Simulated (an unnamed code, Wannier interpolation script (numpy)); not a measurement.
# 2H MoS2 monolayer: intrinsic spin Hall effect

Wanted: a Wannier model of 2H MoS2 monolayer with spin–orbit coupling and its spin Hall conductivity.

Main program and level: unnamed code; PBE, plane waves, spinors with spin–orbit coupling; Wannier interpolation.

## 1. Set-up

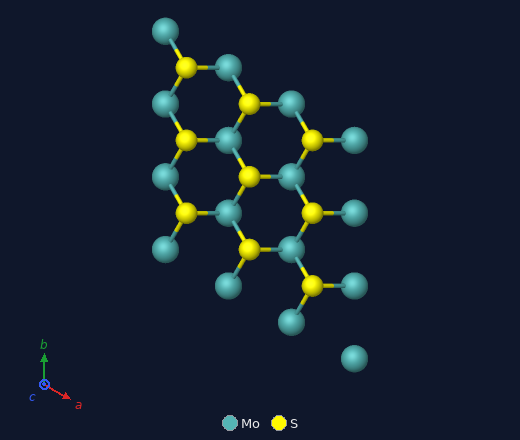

The cell as given, from above (molybdenum teal, sulfur yellow). 3×3×1 cells are drawn. Bonds to atoms that aren't drawn are left out. Some periodic images of atoms are drawn too.

The cell holds 3 atoms: 1 Mo and 2 S. Its edges and angles: a = 3.300 Å, b = 3.300 Å, c = 16.350 Å, α = 90.0°, β = 90.0°, γ = 120.0°. own sheet built from covalent radii, 13 A of vacuum; start for a relaxation. Vacuum lies along c.

 

## 2. Coarse relaxation

The built sheet is only a guess, so atoms and in-plane cell are relaxed first, cheaply: no spin–orbit coupling and a coarse mesh. The height of the cell is held.

Input file input.yaml:

```yaml
crystal:
  lattice:
    - [3.29966, 0.0, 0.0]
    - [-1.64983, 2.857589, 0.0]
    - [0.0, 0.0, 16.35]
  atoms:
    - { symbol: Mo, position: [0.0, 0.0, 0.5] }
    - { symbol: S, position: [0.33333333, 0.66666667, 0.60258482] }
    - { symbol: S, position: [0.33333333, 0.66666667, 0.39741518] }
kpoints:
  mp_grid: { grid: [6, 6, 1] }
scf:
  occupations: { method: fermi_dirac, width: 0.05 }
  max_iter: 100
hamiltonian:
  xc: pbe
relax:
  adjacent_minimum: "off"
  f_tol: 0.05
  max_steps: 40
  cell: { fix: [c, alpha, beta] }
```

The run is started by

```console
dft run input.yaml --threads 4 --pin off --max-ram 10240MiB --backend cpu --events-out ev --progress --plain --runs-dir out
```

Numbers of over 12 decimals in the logs are rounded to 6 here.

Log:

```text
Engine: dft, x86_64-unknown-linux-gnu
Pseudopotentials: kind: paw
Pseudopotential: Mo, paw, valence charge 14, recommended cutoff 420 eV (normal), Mo.paw
Pseudopotential: S, paw, valence charge 6, recommended cutoff 420 eV (normal), S.paw
Functional definition: PBE
  parameter kappa = 0.804
  parameter beta = 0.066725
  exchange = pbe_x(kappa = kappa, mu = beta*pi^2/3)
[...]
F+E_penalty+E_count = -6762.81470963 eV   max|allowed force component| = 1.604e-3 eV/Å   (the final SCF, on the basis selected at the relaxed cell)
  cell:  # Å, volume = 143.6073 Å³
    - [3.184667, 0, 0]
    - [-1.592334, 2.758003, 0]
    - [0, 0, 16.35]
  atoms:
    - { symbol: Mo, position: [3.7007434429898756e-17, 3.289549685743081e-17, 0.5] }
    - { symbol: S, position: [0.333333, 0.666667, 0.595596] }
    - { symbol: S, position: [0.333333, 0.666667, 0.404404] }
[key lines of the parts left out:]
SCF converged after 6 iterations
Free energy (F): -6762.814710 eV
Fermi energy:    0.928737 eV
P = ⅓ Tr σ = -0.0069 GPa (-0.069 kbar)
```

Wall time 1.9 s (4 threads of Intel Xeon 6975P-C (Granite Rapids), shared host); peak memory 0.46 GiB.

Relaxation path:

```tsv
step	energy less that of the first step (eV)	largest force component (eV/Å)	pressure (GPa)	volume (Å³)
1	0.0000	2.2142	-6.04	154.17
2	-0.3608	1.2594	1.16	148.74
3	-0.4609	0.2382	-0.16	142.28
4	-0.4658	0.0225	-0.06	143.67
5	-0.4658	0.0017	-0.01	143.61
6*	-0.4655	0.0016	-0.01	143.61
```

Relaxation steps marked * repeat the geometry before them on a plane-wave basis chosen anew for their cell, so energy and pressure can jump there.

Forces are held to the 12 operations that the run works with; a distortion that breaks them can't arise in this run.

```tsv
cell as run	before	after	change
a (Å)	3.300	3.185	-3.5 %
b (Å)	3.300	3.185	-3.5 %
```

The atoms that moved most (Å, along periodic axes as changes of fractional coordinates times the final cell, across vacuum about the mean position):

```tsv
atom	dx	dy	dz	length
S2	0.000	0.000	-0.114	0.114
S3	0.000	0.000	0.114	0.114
```

The relaxed structure:

```
Mo S
1.0
     3.18467    0.00000    0.00000
    -1.59233    2.75800    0.00000
     0.00000    0.00000   16.35000
Mo S
1 2
Direct
  0.00000 0.00000 0.50000
  0.33333 0.66667 0.59560
  0.33333 0.66667 0.40440
```

## 3. Relaxation

A finer mesh and a tighter force limit carry the relaxation on; a new start also renews the basis for the changed cell.

Input file input.yaml:

```yaml
crystal:
  lattice:
    - [3.1846670437, 0.0, 0.0]
    - [-1.5923335219, 2.7580025625, 0.0]
    - [0.0, 0.0, 16.35]
  atoms:
    - { symbol: Mo, position: [0.0, 0.0, 0.5] }
    - { symbol: S, position: [0.3333333333, 0.6666666667, 0.5955961823] }
    - { symbol: S, position: [0.3333333333, 0.6666666667, 0.4044038177] }
kpoints:
  mp_grid: { grid: [9, 9, 1] }
scf:
  occupations: { method: fermi_dirac, width: 0.05 }
  max_iter: 100
hamiltonian:
  xc: pbe
relax:
  adjacent_minimum: "off"
  f_tol: 0.01
  max_steps: 60
  cell: { fix: [c, alpha, beta] }
```

Log:

```text
[...]
Crystal: 3 atoms, lattice volume = 143.607 Å³
Basis set: ecut = 420 eV, 2827 PW (Γ), exchange–correlation on 48×48×240 points (8 copies of the dense FFT grid, shifted against one another)
Bands: 17, of which v1, the nominal top of the filled ones, is band 13 counted from 1 (12 counted from 0)
Symmetry: 12 space group operations
[...]
k-points: 12 of 81 (time reversal used)
[...]
P = ⅓ Tr σ = -0.0111 GPa (-0.111 kbar)
--- Relaxed structure (1 steps of the walk, 1 accepted, 1 SCFs on fresh bases) ---
[...]
cell:  # Å, volume = 143.6073 Å³
    - [3.184667, 2.8867543023858855e-11, 0.0]
    - [-1.592334, 2.758003, 0.0]
    - [0.0, 0.0, 16.35]
  atoms:
    - { symbol: Mo, position: [0.0, -2.878355989888597e-17, 0.5] }
    - { symbol: S, position: [0.333333, 0.666667, 0.5955961823] }
    - { symbol: S, position: [0.333333, 0.666667, 0.404404] }
[key lines of the parts left out:]
SCF converged after 6 iterations
Free energy (F): -6762.815948 eV
Fermi energy:    0.934933 eV
```

Run time: 0.88 s. Hardware: 4 threads; peak memory 0.46 GiB; 2.9 s of CPU time.

Little changed from the start: no atom moved by 0.005 Å and no cell edge by 0.1 %.

The relaxations use PAW potentials, the runs below norm-conserving ones.

## 4. SCF on spinors

Without spin–orbit coupling the spin Hall conductivity of a non-magnetic crystal vanishes, so the run uses two-component states. It also sets the energy scale for the windows of the Wannier step. A path through the zone is solved too, as a test for the model.

Input file input.yaml:

```yaml
crystal:
  lattice:
    - [3.1846670437, 0.0, 0.0]
    - [-1.5923335219, 2.7580025625, 0.0]
    - [0.0, 0.0, 16.35]
  atoms:
    - { symbol: Mo, position: [0.0, 0.0, 0.5] }
    - { symbol: S, position: [0.3333333333, 0.6666666667, 0.5955961823] }
    - { symbol: S, position: [0.3333333333, 0.6666666667, 0.4044038177] }
kpoints:
  mp_grid: { grid: [8, 8, 1] }
  band_path:
    path:
      - [0.0, 0.0, 0.0]
      - [0.5, 0.0, 0.0]
      - [0.3333333333, 0.3333333333, 0.0]
      - [0.0, 0.0, 0.0]
    npoints: 15
scf:
  occupations: { method: fermi_dirac, width: 0.05 }
  n_extra_bands: 12
  max_iter: 120
hamiltonian:
  xc: pbe
  pseudopotentials: { kind: nc_fr }
magnetization:
  noncollinear: true
  spin_orbit: true
basis:
  ecutwfc: 870.0
output:
  write_bands: true
  eigenvalues: true
checkpoint:
  write: ck
```

Log:

```text
Warning: basis.ecutwfc = 870 eV is below the records' recommended 1088.45545 eV, and the density's cutoff is lower with it unless basis.ecutrho_ratio is high enough to keep the records' density cutoff: compare with a run at a higher cutoff
[...]
non-collinear run that drives no moment, with spin-orbit: no starting moment large enough to seed its density (crystal.atoms[].spin), no starting occupations that ask for one, no magnetisation constraint and no magnetic field, so the semilocal B_xc is pinned to zero
Crystal: 3 atoms, lattice volume = 143.607 Å³
Basis set: ecut = 870 eV, 8425 PW (Γ)
Bands: 38, of which v1, the nominal top of the filled ones, is band 26 counted from 1 (25 counted from 0)
Symmetry: 12 space group operations + 12 with time reversal
[...]
k-points: 10 of 64 (time reversal used)
Projection manifold: j_resolved (fully-relativistic pseudo-atomic orbitals)
[...]
SCF iter   1: F=—  HF=-2516.984555 eV  |F-HF|=—  |Δ(HF+E_count)|=         —  Δρ=5.58e-2  dr2=6.74e0  dr2_m=0.00e0 (ungated)  ethr=3.10e-3  |M|=0.00e0 ∫|m|=0.00e0 μB  |m|>n=0.0e0 m-floor=0.0e0 τ_xc=0.0e0  β_m=0.30  ⟨swp⟩=16.1  Hψ=3252  notcnv=0  defer=3
[...]
SCF iter   9: F=-2515.504145 eV  HF=-2515.504145 eV  |F-HF|=6.24e-10  |Δ(HF+E_count)|=   6.76e-8  Δρ=1.87e-6  dr2=2.58e-9  dr2_m=0.00e0 (ungated)  ethr=3.85e-10  |M|=0.00e0 ∫|m|=0.00e0 μB  |m|>n=0.0e0 m-floor=0.0e0 τ_xc=0.0e0  ⟨swp⟩=15.8  Hψ=2220  notcnv=0
SCF 1 converged in 9 iterations: F = -2515.504145 eV  dr2 = 2.58e-9
NSCF: frozen V_eff on 46 k-points
SCF converged after 9 iterations
Magnetization: |M| = 0.0000 μB,  M = (+0.0000, +0.0000, +0.0000) μB
Absolute magnetization: 0.0000 μB (∫|m|)
  site 0: m = (+0.0000, +0.0000, +0.0000) μB, |m| = 0.0000 μB  (R = 1.00 Å)
  site 1: m = (+0.0000, +0.0000, +0.0000) μB, |m| = 0.0000 μB  (R = 1.00 Å)
  site 2: m = (+0.0000, +0.0000, +0.0000) μB, |m| = 0.0000 μB  (R = 1.00 Å)
Free energy (F): -2515.504145 eV
[...]
Internal energy: -2515.504145 eV  (E = F + TS)
E sigma→0 (E₀):  -2515.504145 eV
Fermi energy:    1.025928 eV
[...]
--- Band table (eV; the first three rows and the last of 10) ---
  k-point 0: bands = [... 22 lower, -1.3270, -1.3270, 0.1393, 0.1393, 2.8481, 2.8481, 2.9273, 2.9273, ... 8 higher]
  k-point 1: bands = [... 22 lower, -0.9350, -0.9350, -0.0001, -0.0001, 2.6146, 2.6146, 2.6985, 2.6985, ... 8 higher]
  k-point 2: bands = [... 22 lower, -1.1814, -1.1814, -0.5777, -0.5777, 2.2993, 2.2993, 2.4919, 2.4919, ... 8 higher]
  k-point 9: bands = [... 22 lower, -1.8890, -1.8797, -0.0761, 0.0563, 1.9642, 1.9817, 3.2771, 3.2900, ... 8 higher]
```

Elapsed: 16 s, on 4 threads; peak memory 1.4 GiB.

This step gave:

* Fermi energy: 1.026 eV
* gap, the smaller of mesh and path: 1.599 eV

The run, held to time reversal, converged; its Fermi energy lies at 1.03 eV on this program's zero.

The cutoff lies under the one recommended for these potentials, to save time; total energies need not be converged at it.

## 5. Topological invariants

The run restarts from the converged density, follows the filled states over planes of the zone, and reads parities where the symmetry of the state allows it.

input.yaml, the sections that differ from step 4:

```yaml
kpoints:
  mp_grid: { grid: [8, 8, 1] }
checkpoint:
  read: ck
output:
  topological_invariants: true
# crystal, scf, hamiltonian, magnetization, basis: as in step 4
```

Log:

```text
[...]
Crystal: 3 atoms, lattice volume = 143.607 Å³
Basis set: ecut = 870 eV, 8425 PW (Γ)
Bands: 38, of which v1, the nominal top of the filled ones, is band 26 counted from 1 (25 counted from 0)
[... 1 set-up line left out ...]
[...]
k-points: 10 of 64 (time reversal used)
[...]
--- Topological invariants of the lowest 26 bands, as many as the electrons (of this functional, at the state reached) ---
  two sampled axes: the sheet's index is ν = 0
  bands 26 and 27 are separated throughout the plane, as estimated from the states at the SCF's k-points
  smallest direct gap kept (no minimum is searched for): 1.5997 eV, known to 1.3e-3 eV, at k = (0.3346, 0.3346, 0.0000) in reciprocal vectors
  plane       ν
  k3 = 0      0
[key lines of the parts left out:]
Converged-ψ floor refinement (derivative, response, wavefunction or occupation consumer): ⟨swp⟩=10.8  Hψ=3898  notcnv=0
SCF converged after 3 iterations
Magnetization: |M| = 0.0000 μB,  M = (+0.0000, +0.0000, +0.0000) μB
Free energy (F): -2515.504145 eV
Fermi energy:    1.025915 eV
```

Run time: 14 s. Hardware: 4 threads; peak memory 1.3 GiB; 53 s of CPU time.

Planes of the zone:

```tsv
normal	place	result
b3	centre	ν = 0
```

The Z₂ index is 0: no edge states are protected by time reversal.

## 6. Wannier functions

The dense sums are done on a tight-binding model made from this coarse mesh. The frozen window covers the Fermi energy, where the model has to be best; the outer window reaches high to give the trial orbitals states to project on.

Trial orbitals: Mo 5s, Mo 4d, S 3s and S 3p (28 spinor functions). The windows are counted from 0.99 eV, midway between the highest filled and the lowest empty state of the run before: outer to 11.9 eV above it, frozen to 3.8 eV.

input.yaml, as its differences from that of step 5:

```diff
@@ -25,3 +25,12 @@
   read: ck
+  post_process_only: true
 output:
-  topological_invariants: true
+  wannier:
+    kmesh: [5, 5, 1]
+    projections:
+      - { species: Mo, l: s, shell: 5 }
+      - { species: Mo, l: d, shell: 4 }
+      - { species: S, l: s, shell: 3 }
+      - { species: S, l: p, shell: 3 }
+    seedname: w
+    disentanglement: { window: [-14.09, 12.85], frozen_window: [-14.09, 4.79] }
```

Log:

```text
[...]
Crystal: 3 atoms, lattice volume = 143.607 Å³
Basis set: ecut = 870 eV, 8425 PW (Γ)
Bands: 38, of which v1, the nominal top of the filled ones, is band 26 counted from 1 (25 counted from 0)
[... 1 set-up line left out ...]
[...]
k-points: 10 of 64 (time reversal used)
Projection manifold: j_resolved (fully-relativistic pseudo-atomic orbitals)
[...]
SCF 1: post-processed at a frozen density
[...]
WARN: eigensolver did not converge in 8 slots of this pass, the one above among them; of largest residual over every band (k=2): 4 band(s) unlocked (lowest unlocked band 34, counted from 0; max residual 1.77e-1 eV among the unlocked bands, 1.77e-1 eV over every band); of lowest unlocked band (k=0): band 34
the Wannier pass solved 8 of the 25 points of its mesh, and has the states at the others by symmetry: states obtained by the crystal's operations at points that were solved too leave a residual of 3.04e-13 eV (read by the count's bands and the next), within 1.11e-5 eV
[...]
post-processed at a frozen density (a non-self-consistent diagonalisation pass)
Frozen density: held to its close (this run's Kohn–Sham map moves it by 0.991 times the closing residual that it is held to, a close tighter than 2.5e-8 e/Å³ being held as that figure; up to 4 times is held)
Magnetization: |M| = 0.0000 μB,  M = (+0.0000, +0.0000, +0.0000) μB
Absolute magnetization: 0.0000 μB (∫|m|)
  site 0: m = (+0.0000, +0.0000, +0.0000) μB, |m| = 0.0000 μB  (R = 1.00 Å)
  site 1: m = (+0.0000, +0.0000, +0.0000) μB, |m| = 0.0000 μB  (R = 1.00 Å)
  site 2: m = (+0.0000, +0.0000, +0.0000) μB, |m| = 0.0000 μB  (R = 1.00 Å)
Free energy (F): -2515.504145 eV
[...]
Internal energy: -2515.504145 eV  (E = F + TS)
E sigma→0 (E₀):  -2515.504145 eV
Fermi energy:    1.025928 eV
[...]
--- Band table (eV; the first three rows and the last of 10) ---
  k-point 0: bands = [... 22 lower, -1.3270, -1.3270, 0.1393, 0.1393, 2.8481, 2.8481, 2.9273, 2.9273, ... 8 higher]
  k-point 1: bands = [... 22 lower, -0.9350, -0.9350, -0.0001, -0.0001, 2.6146, 2.6146, 2.6985, 2.6985, ... 8 higher]
  k-point 2: bands = [... 22 lower, -1.1814, -1.1814, -0.5777, -0.5777, 2.2993, 2.2993, 2.4919, 2.4919, ... 8 higher]
  k-point 9: bands = [... 22 lower, -1.8890, -1.8797, -0.0761, 0.0563, 1.9642, 1.9817, 3.2771, 3.2900, ... 8 higher]
```

Run time: 17 s. Hardware: 4 threads; peak memory 1.2 GiB; 66 s of CPU time.

The run warns that some states missed the solver's threshold; the test on the path below shows whether that reached the model.

The run wrote the overlaps, projections and energies for the next step.

## 7. Berry-phase sums

Now the model is summed over the zone. Several meshes show the convergence; the finer ones use the symmetry of the state to skip equivalent points.

A script picks the subspace from the projections, lowers the spread by a short descent, and takes spin and orbital operators from the orthonormalised projections. Pairs of states closer than 0.02 eV are damped in the spin and orbital sums (the key broadening serves the optics alone). Meshes are rounded to multiples of the Wannier mesh, and the results are averaged over the point group, which imposes its zeros and equalities. The tops of the windows are set anew from the energies on the Wannier mesh. The cell holds 16.4 Å along the normal, vacuum included. Logs give S/cm of that cell; tables and results give the sheet's conductance, and components with a current or field along the normal have no meaning.

Input file berry.in:

```
seed = w
model = projections
fermi_energy = 0.99277
temperature = 100
threads = 4
meshes = 60 60 1  125 125 1  190 190 1
reduce_mesh = true
outer_window = -14.09 12.55
frozen_window = -14.09 4.79
subspace_iterations = 15
spread_steps = 150
start = atomic
broadening = 0.05
plane = -0.5 -0.5 -0.0  1 0 0  0 1 0
plane_points = 61
bands_file = bands.tsv
path = 0 0 0  0.5 -0 0  0.33333333 0.33333333 0  0 0 0
check_window = 2.3
```

The run is started by

```console
python berry.py berry.in
```

Log:

```text
Wannier interpolation of Berry-phase quantities

 bands 58, functions 28, k-points 25 (5 5 1), neighbours 8
 states in the outer window: 44 to 49; frozen: 26 to 26
 subspace: Omega_I = 33.3946 A^2 after 15 iterations; least singular value of the projections 9.49e-02; spread descent 150 steps; share on the trial orbitals 0.9587
 total spread 48.3211 A^2
   n      centre (A)                     spread (A^2)
   1    0.0000    0.0198    8.1750     4.5126
   2   -0.0009    0.0199    8.1750     4.5127
   3    0.0000    0.0212    8.1750     3.5368
   4   -0.0001    0.0212    8.1750     3.5368
   5    0.0000    0.0004    8.1750     1.4822
   6    0.0000    0.0004    8.1750     1.4822
[...]
sums are averaged over 24 operations of the point group (12 with time reversal)

 bands on the path within 2.3 eV of the Fermi level: miss against the run's own, r.m.s. 76.3 meV, largest 614 meV (771 levels)
 model ready after 2 s

 anomalous Hall conductivity at the Fermi level (S/cm)
   mesh            T = 0: yz          zx          xy    |  T: yz          zx          xy       seconds   points summed
   60   60    1          0.0         0.0         0.0  |         0.0         0.0         0.0       1.0      3600
  125  125    1          0.0         0.0         0.0  |         0.0         0.0         0.0       0.5      1625
  190  190    1          0.0         0.0         0.0  |         0.0         0.0         0.0       0.9      3500
 mesh 60 60 1: spin Hall z:xy x:yz y:zx       4.9       1.0       1.5; orbital     573.3     117.8     385.6; Nernst   0.000   0.000   0.000
 mesh 125 125 1: spin Hall z:xy x:yz y:zx     -58.8       1.0       1.2; orbital     599.5     116.7     378.4; Nernst   0.000   0.000   0.000
 mesh 190 190 1: spin Hall z:xy x:yz y:zx     -58.9       1.0       1.2; orbital     599.5     116.7     378.4; Nernst   0.000   0.000   0.000
 largest part removed by the averaging on the shifted mesh 60 60 1 (noise of model and mesh): ahc 0, shc 0, ohc 3

 at the Fermi level, T = 100 K: states below 18.000, density of states 0.000 /eV a cell
[...]
plasma energies xx yy zz (eV):    0.000    0.000    0.000
[...]
spin Hall conductivity ((hbar/e) S/cm); rows current, columns field
   x         0.0        0.0        0.0
             0.0        0.0        1.0
             0.0       -1.2        0.0
   y         0.0        0.0       -1.0
             0.0        0.0        0.0
             1.2        0.0        0.0
   z         0.0      -58.9        0.0
            58.9        0.0        0.0
             0.0        0.0        0.0
 orbital (atom-centred) Hall conductivity ((hbar/e) S/cm); rows current, columns field
   x         0.0        0.0        0.0
             0.0        0.0      116.7
             0.0     -378.4        0.0
   y         0.0        0.0     -116.7
             0.0        0.0        0.0
           378.4        0.0        0.0
   z         0.0      599.5        0.0
          -599.5        0.0        0.0
             0.0        0.0        0.0
[...]
curvature map on 61 x 61 points: largest |Omega| x y z (A^2)        0.0        0.0       73.4

 done after 6 s
```

Wall time 5.9 s (4 threads); peak memory 0.13 GiB; 13 s of CPU time.

The model misses the run's bands near the Fermi energy by more than 50 meV r.m.s. or 400 meV, so its sums are not taken as properties.

This step gave:

```
least singular value of the projections            : 0.09493
miss along the path near the Fermi energy, r.m.s.  : 0.07631 eV
miss along the path near the Fermi energy, largest : 0.6135 eV
```

## 8. Summary of results

```yaml
hall_conductivities: none obtained
```

**Reading.** No Hall value is taken from this chain: the model missed its limits, as told above.

[Logs and program files are shortened in this print: banners, set-up blocks, solver, clock and traceback lines can be left out without a mark of their own.]

[Logs are printed without paths, hosts, clocks, repeated set-up lines and the standing remarks that a program may print on its own settings, such as how far it seeks lower states.]

[Hosts, paths, dates, database ids (printed as entryN), source tags and the programs' standing remarks are cut or masked in the printed files.]

[Where a cell is said to come from a database of computed structures, the database is the Materials Project.]

[Lattice constants of own cells that a recipe calls measured were typed without a cited source.]
